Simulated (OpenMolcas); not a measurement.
**BNH3: single-point calculation**

The run: single-point calculation of BNH3, multiplicity 2, SMILES [BH]N. Method and program: CASSCF/STO-3G (OpenMolcas 26.06).

A bond length was changed on purpose from its optimised value.

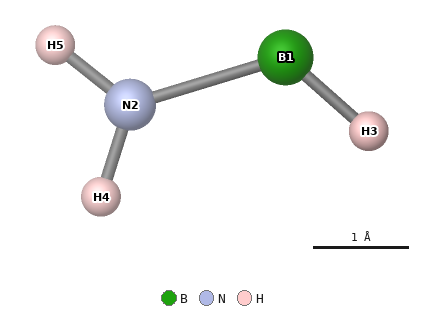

*The input geometry (ball-and-stick view, seen on its broad side; atoms are numbered from 1 in the order of the input).*

### Input
```
>>> EXPORT MOLCAS_PRINT=2

&GATEWAY
  BASLIB=$CurrDir
  COORD
  5
  bohr
  B      1.74691574    -0.99759020     1.37499307
  N     -0.31881569     0.76235331    -0.39801412
  H      1.42745754    -3.16193133     1.72232474
  H     -1.90233060     0.06816242    -1.23416123
  H     -0.12683842     2.62494297    -0.75585266
  BASIS=STO-3G
  GROUP=NoSym

&SEWARD

&RASSCF
  FILEORB=$CurrDir/step1.RasOrb
  SPIN=2
  NACTEL=3 0 0
  INACTIVE=6
  RAS2=3
  ORBLISTING=Nothing
  ORBAPPEAR=Compact
```

Run on 1 thread of AMD EPYC (Zen 3), 64 GiB of memory available, shared host.

Command:
```bash
export MOLCAS_MEM=1860
pymolcas step2.input > step2.log
```

### The program's output
```
--- Start Module: gateway ---

                                              &GATEWAY

                       available to each process: 1.9 GB of memory, 1 thread

 Basis Set     1 Label: B.STO-3G
 Basis set is read from library:.
 basistype.tbl is not found

 Basis Set     2 Label: N.STO-3G
 Basis set is read from library:.
 basistype.tbl is not found

 Basis Set     3 Label: H.STO-3G
 Basis set is read from library:.
 basistype.tbl is not found

++    Symmetry information:
      ---------------------

                    Character Table for C1

                             E
                    a        1  x, y, xy, Rz, z, xz, Ry, yz, Rx, I
--

++    Basis set information:
      ----------------------

      Basis set label: B.STO-3G.........

      Electronic valence basis set:
      ------------------
      Associated Effective Charge   5.000000 au
      Associated Actual Charge      5.000000 au
      Nuclear Model: Point charge

      Shell  nPrim  nBasis  Cartesian Spherical Contaminant
         s       6       2        X
         p       3       1        X

      Basis set label: N.STO-3G.........

      Electronic valence basis set:
      ------------------
      Associated Effective Charge   7.000000 au
      Associated Actual Charge      7.000000 au
      Nuclear Model: Point charge

      Shell  nPrim  nBasis  Cartesian Spherical Contaminant
         s       6       2        X
         p       3       1        X

      Basis set label: H.STO-3G.........

      Electronic valence basis set:
      ------------------
      Associated Effective Charge   1.000000 au
      Associated Actual Charge      1.000000 au
      Nuclear Model: Point charge

      Shell  nPrim  nBasis  Cartesian Spherical Contaminant
         s       3       1        X
--

++    Molecular structure info:
      -------------------------

                    ************************************************
                    **** Cartesian Coordinates / bohr, angstrom ****
                    ************************************************

     Center  Label                x              y              z                     x              y              z
        1      B1               1.746916      -0.997590       1.374993              0.924428      -0.527902       0.727615
        2      N2              -0.318816       0.762353      -0.398014             -0.168710       0.403420      -0.210620
        3      H3               1.427458      -3.161931       1.722325              0.755378      -1.673222       0.911415
        4      H4              -1.902331       0.068162      -1.234161             -1.006670       0.036070      -0.653090
        5      H5              -0.126838       2.624943      -0.755853             -0.067120       1.389060      -0.399980

                    ***************************************
                    *    InterNuclear Distances / bohr    *
                    ***************************************

               1 B1            2 N2            3 H3            4 H4            5 H5
    1 B1       0.000000
    2 N2       3.241636        0.000000
    3 H3       2.215190        4.790127        0.000000
    4 H4       4.610912        1.920563        5.501073        0.000000
    5 H5       4.601544        1.906343        6.484220        3.149330        0.000000

                    *******************************************
                    *    InterNuclear Distances / angstrom    *
                    *******************************************

               1 B1            2 N2            3 H3            4 H4            5 H5
    1 B1       0.000000
    2 N2       1.715400        0.000000
    3 H3       1.172228        2.534826        0.000000
    4 H4       2.439990        1.016318        2.911042        0.000000
    5 H5       2.435032        1.008793        3.431302        1.666554        0.000000

                    **************************************
                    *    Valence Bond Angles / degree    *
                    **************************************
                          Atom centers                 Phi
                      4 H4       2 N2       5 H5       110.76
--

            Nuclear Potential Energy             24.65672388 au

--- Stop Module: gateway /rc=_RC_ALL_IS_WELL_ ---

--- Start Module: seward ---

                                              &SEWARD

                       available to each process: 1.9 GB of memory, 1 thread

               SEWARD will generate:
                  Multipole Moment integrals up to order  2
                  Kinetic Energy integrals
                  Nuclear Attraction integrals (point charge)
                  One-Electron Hamiltonian integrals
                  Velocity integrals
                  Orbital angular momentum around (  0.5051  -0.0278   0.3315 )
                  Velocity quadrupole around (  0.5051  -0.0278   0.3315 )
                  Two-Electron Repulsion integrals

                   Integrals are discarded if absolute value <: 1.00E-14
                   Integral cutoff threshold is set to       <: 1.00E-16

            Nuclear Potential Energy             24.65672388 au

      Basis set specifications :
      Symmetry species         a
      Basis functions           13

--- Stop Module: seward /rc=_RC_ALL_IS_WELL_ ---
--- Module seward spent 2 seconds ---

--- Start Module: rasscf ---

                                              &RASSCF

                       available to each process: 1.9 GB of memory, 1 thread

      Header of the ONEINT file:
      --------------------------

      OrdInt status: non-squared

      Cartesian coordinates in angstrom:
      -----------------------------------------------------
      No.  Label        X            Y            Z
      -----------------------------------------------------
       1   B1         0.92442800  -0.52790200   0.72761500
       2   N2        -0.16871000   0.40342000  -0.21062000
       3   H3         0.75537800  -1.67322200   0.91141500
       4   H4        -1.00667000   0.03607000  -0.65309000
       5   H5        -0.06712000   1.38906000  -0.39998000
      -----------------------------------------------------
      Nuclear repulsion energy =   24.65672388

++    Wave function specifications:
      -----------------------------

      Number of closed shell electrons          12
      Number of electrons in active shells       3
      Max number of holes in RAS1 space          0
      Max nr of electrons in RAS3 space          0
      Number of inactive orbitals                6
      Number of active orbitals                  3
      Number of secondary orbitals               4
      Spin quantum number                      0.5
      State symmetry                             1
--

++    Orbital specifications:
      -----------------------

      Symmetry species                           1
                                                 a
      Frozen orbitals                            0
      Inactive orbitals                          6
      Active orbitals                            3
      RAS1 orbitals                              0
      RAS2 orbitals                              3
      RAS3 orbitals                              0
      Secondary orbitals                         4
      Deleted orbitals                           0
      Number of basis functions                 13
--

++    CI expansion specifications:
      ----------------------------

      Number of CSFs                             8
      Number of determinants                     9
      Number of root(s) required                 1
      Root chosen for geometry opt.              1
      CI root used                               1

      highest root included in the CI            1
      max. size of the explicit Hamiltonian      8
--

++    Optimization specifications:
      ----------------------------

      RASSCF algorithm: Conventional
      Maximum number of macro iterations       200
      Maximum number of SX iterations          100
      Threshold for RASSCF energy            1.000E-08
      Threshold for max MO rotation          1.000E-01
      Threshold for max BLB element          1.000E-04
      Level shift parameter                  5.000E-01
      Make Quasi-Newton update
--

      The MO-coefficients are taken from the file:
      step1.RasOrb
      Title: RASSCF canonical orbitals for CASPT2

      Total molecular charge    0.00

      ************************************************************************************************************************
      *                                            Wave function control section                                             *
      ************************************************************************************************************************

                                         RASSCF iterations: Energy and convergence statistics
                                         ----------------------------------------------------

          iter iter root      energy       change     param      element    value   shift minimum  type update hh:mm:ss
 Nr of preliminary CI iterations:   1
        1   1    6    1   -79.73441723    0.00E+00  -6.27E-03    6  10 1  1.27E-02*  0.06   0.00    SX    NO    0:00:00
        2   1    6    1   -79.73475665   -3.39E-04*  1.83E-03    5  13 1  2.29E-03*  0.06   0.00    SX    NO    0:00:00
        3   1    6    1   -79.73476217   -5.52E-06* -2.47E-03    6  10 1  5.02E-03*  0.06   0.00    SX    NO    0:00:00
        4   1    6    1   -79.73480216   -4.00E-05*  4.13E-04    5  13 1  8.13E-04*  0.06   0.00    SX    NO    0:00:00
        5   1    6    1   -79.73480336   -1.19E-06* -2.34E-03    6  10 1  1.84E-03*  0.06   2.50    QN   YES    0:00:00
        6   1    7    1   -79.73479901    4.35E-06* -1.02E-03    5  13 1 -2.20E-03*  0.06   0.37    LS   YES    0:00:00
        7   1    7    1   -79.73480431   -5.30E-06*  3.70E-04    5  13 1 -1.89E-03*  0.06   1.55    QN   YES    0:00:00
        8   1    7    1   -79.73480695   -2.64E-06*  5.53E-04    3  10 1  1.02E-03*  0.06   2.50    LS   YES    0:00:00
        9   1    7    1   -79.73480749   -5.44E-07* -1.58E-03    6  10 1  1.22E-03*  0.06   0.64    QN   YES    0:00:00
       10   1    7    1   -79.73480884   -1.35E-06* -6.03E-03    6  10 1  6.71E-04*  0.06   1.65    QN   YES    0:00:00
       11   1    7    1   -79.73481105   -2.21E-06* -3.60E-02    6  10 1 -2.11E-04*  0.06   1.38    QN   YES    0:00:00
       12   1    8    1   -79.73482950   -1.85E-05* -2.85E-02    6  10 1 -4.17E-03*  0.06   1.32    QN   YES    0:00:00
       13   1    9    1   -79.73483103   -1.52E-06* -2.14E-02    6  10 1 -8.27E-03*  0.06   0.73    QN   YES    0:00:00
       14   1    8    1   -79.73484038   -9.36E-06* -3.26E-02    5  13 1 -1.75E-03*  0.06   0.64    QN   YES    0:00:00
       15   1    8    1   -79.73488803   -4.76E-05* -2.29E-01*   6  10 1 -5.61E-03*  0.06   2.50    QN   YES    0:00:00
       16   1   10    1   -79.73581815   -9.30E-04*  6.25E-02    6  10 1 -2.66E-02*  0.07   1.45    SX   YES    0:00:00
       17   1   10    1   -79.73675757   -9.39E-04*  7.36E-02    5  13 1 -7.62E-03*  0.07   2.50    LS   YES    0:00:00
       18   1   18    1   -79.73706100   -3.03E-04* -3.00E-01*   6  12 1  1.78E-02*  0.07   0.81    QN   YES    0:00:00
       19   1    8    1   -79.73493121    2.13E-03* -1.66E-01*   6  12 1  1.20E-02*  0.06  -0.50    LS   YES    0:00:00
       20   1    9    1   -79.73583755   -9.06E-04* -1.45E-01*   6  12 1  7.87E-03*  0.06   2.50    LS   YES    0:00:00
       21   1    9    1   -79.73713220   -1.29E-03* -1.89E-01*   6  12 1  1.17E-02*  0.07   2.50    QN   YES    0:00:00
       22   1    8    1   -79.73544448    1.69E-03* -1.26E-01*   6  10 1  1.73E-02*  0.06  -0.50    LS   YES    0:00:00
       23   1    9    1   -79.73648776   -1.04E-03* -1.22E-01*   6  12 1  1.00E-02*  0.07   2.50    LS   YES    0:00:00
       24   1    9    1   -79.73778809   -1.30E-03* -2.10E-01*   6  12 1  1.23E-02*  0.07   2.50    QN   YES    0:00:00
       25   1    8    1   -79.73556771    2.22E-03* -1.33E-01*   6  10 1  2.14E-02*  0.06  -0.50    LS   YES    0:00:00
       26   1    9    1   -79.73687878   -1.31E-03* -2.98E-01*   6  12 1  1.02E-02*  0.07   2.50    QN   YES    0:00:00
       27   1   11    1   -79.74093668   -4.06E-03* -1.59E-01*   7  10 1 -1.25E-02*  0.09   1.33    QN   YES    0:00:00
       28   1   11    1   -79.74270149   -1.76E-03*  3.16E-02    7  10 1 -1.64E-02*  0.11   1.07    QN   YES    0:00:00
       29   1   11    1   -79.74256794    1.34E-04*  2.95E-02    6  10 1 -1.89E-02*  0.11   0.49    QN   YES    0:00:00
       30   1   13    1   -79.74280324   -2.35E-04* -4.72E-02    7  10 1 -1.54E-02*  0.10   0.86    QN   YES    0:00:00
       31   1   11    1   -79.74289776   -9.45E-05* -1.47E-02    7  10 1 -1.84E-02*  0.11   1.50    QN   YES    0:00:00
       32   1   11    1   -79.74300368   -1.06E-04*  2.36E-01*   7  10 1 -1.87E-02*  0.11   2.50    QN   YES    0:00:00
       33   1   15    1   -79.74412587   -1.12E-03* -2.48E-02    7  10 1 -1.80E-02*  0.14   1.01    QN   YES    0:00:00
       34   1   15    1   -79.74479389   -6.68E-04*  1.38E-01*   7  10 1 -1.49E-02*  0.14   2.50    QN   YES    0:00:00
       35   1   13    1   -79.74620355   -1.41E-03* -7.59E-02    6  10 1 -1.09E-02*  0.14   1.69    QN   YES    0:00:00
       36   1   11    1   -79.74691447   -7.11E-04* -4.29E-02    3  10 1 -5.07E-03*  0.14   1.38    QN   YES    0:00:00
       37   1   11    1   -79.74711041   -1.96E-04*  2.57E-02    4  10 1  2.83E-03*  0.14   1.27    QN   YES    0:00:00
       38   1   10    1   -79.74717021   -5.98E-05*  1.53E-02    6  10 1 -1.26E-03*  0.14   1.23    QN   YES    0:00:00
       39   1   10    1   -79.74718827   -1.81E-05*  8.76E-03    6  10 1 -9.54E-04*  0.14   1.34    QN   YES    0:00:00
       40   1    9    1   -79.74719453   -6.25E-06* -4.86E-03    6  10 1 -3.52E-04*  0.14   1.22    QN   YES    0:00:00
       41   1    8    1   -79.74719599   -1.47E-06* -1.68E-03    6  10 1 -2.83E-04*  0.14   1.37    QN   YES    0:00:00
       42   1    8    1   -79.74719637   -3.83E-07*  2.59E-04    7  10 1 -1.12E-04*  0.14   1.00    QN   YES    0:00:00
       43   1    7    1   -79.74719643   -5.52E-08*  1.98E-04    3  10 1 -6.59E-05   0.14   1.10    QN   YES    0:00:00
       44   1    6    1   -79.74719644   -1.25E-08*  7.93E-05    4  10 1  2.14E-05   0.14   1.09    QN   YES    0:00:00
       45   1    6    1   -79.74719644   -1.94E-09   8.18E-05    4  10 1  1.30E-05   0.14   1.42    QN   YES    0:00:00
      Convergence after 45 iterations
       46   1    6    1   -79.74719644   -8.09E-10   8.18E-05    3  10 1  1.04E-05   0.14   1.42    QN   YES    0:00:00

      ************************************************************************************************************************
                                                      Wave function printout:
                       occupation of active orbitals, and spin coupling of open shells (u,d: Spin up or down)
      ************************************************************************************************************************

      Note: transformation to natural orbitals
      has been made, which may change the order of the CSFs.

      printout of CI-coefficients larger than  0.05 for root  1
      energy=     -79.747196
      conf/sym  111     Coeff  Weight
             1  2u0   0.99354 0.98712
             8  0u2   0.10291 0.01059

      Natural orbitals and occupation numbers for root  1
      sym 1:   1.975452   1.000427   0.024121

      ************************************************************************************************************************
      *                                                    Final results                                                     *
      ************************************************************************************************************************

++    Final optimization conditions:
      ------------------------------

      Average CI energy                             -79.74719644
      RASSCF energy for state  1                    -79.74719644
      Super-CI energy                                -0.00000000
      RASSCF energy change                           -0.00000000
      Max change in MO coefficients              -7.494E-05
      Max non-diagonal density matrix element     8.184E-05
      Maximum BLB matrix element                  1.041E-05
      (orbital pair   3,  10 in symmetry   1)
      Norm of electronic gradient            1.698E-05
--

      Final state energy(ies):
      ------------------------

::    RASSCF root number  1 Total energy:    -79.74719644
      Von Neumann Entropy (Root   1) =  0.59437

      Mulliken population analysis for root number:  1
      -----------------------------------------------

++    Molecular charges:
      ------------------

      Mulliken charges per centre
      ---------------------------

                B1      N2      H3      H4      H5
      Total    4.7539  7.4836  1.0746  0.8449  0.8429

      N-E      0.2461 -0.4836 -0.0746  0.1551  0.1571

      Total electronic charge=   15.000000

      Total            charge=   -0.000000
--

      Expectation values of various properties for root number:  1
      -----------------------------------------------------------

++    Molecular properties:
      ---------------------

      Charge (e):
                      =   -0.0000
      Dipole Moment (debye):
      Origin of the operator (angstrom)=    0.2673   -0.0147    0.1754
                   X= -9.3628E-02               Y=  3.2790E-01               Z= -1.4667E-01           Total=  3.7121E-01
      Quadrupole Moment (debye*angstrom):
      Origin of the operator (angstrom)=    0.2673   -0.0147    0.1754
                  XX= -1.0896E+01              XY= -1.8871E-02              XZ=  5.6653E-01              YY= -1.1374E+01
                  YZ= -1.2013E-01              ZZ= -1.1377E+01
      In traceless form (debye*angstrom)
                  XX=  4.7892E-01              XY= -2.8307E-02              XZ=  8.4980E-01              YY= -2.3760E-01
                  YZ= -1.8019E-01              ZZ= -2.4132E-01
--

      Mulliken spin population analysis for root number:  1
      ---------------------------------------------------

++    Molecular charges:
      ------------------

      Mulliken spin population per centre
      ---------------------------

                B1      N2      H3      H4      H5
      Total    0.9772 -0.0042  0.0195  0.0076 -0.0001

      Total electronic spin=    1.000000
--

      Average orbitals are written to the RASORB file
      Natural orbitals for root   1 are written to the RASORB.1 file
      Spin density orbitals for root   1 are written to the SPDORB.1 file

--- Stop Module: rasscf /rc=_RC_ALL_IS_WELL_ ---
--- Module rasscf spent 3 seconds ---

.##################.
.# Happy landing! #.
.##################.

    Timing: Wall=6.11 User=4.62 System=1.31
```

### Results in brief

```csv
quantity,value
outcome,converged
total energy,−79.747196 hartree
CASSCF energy,−79.747196 hartree
basis functions,13
wall time,6.6 s
peak memory,0.37 GiB
```

### Remarks

The record of the run, not the program, notes: an active orbital turned away from the chosen space.
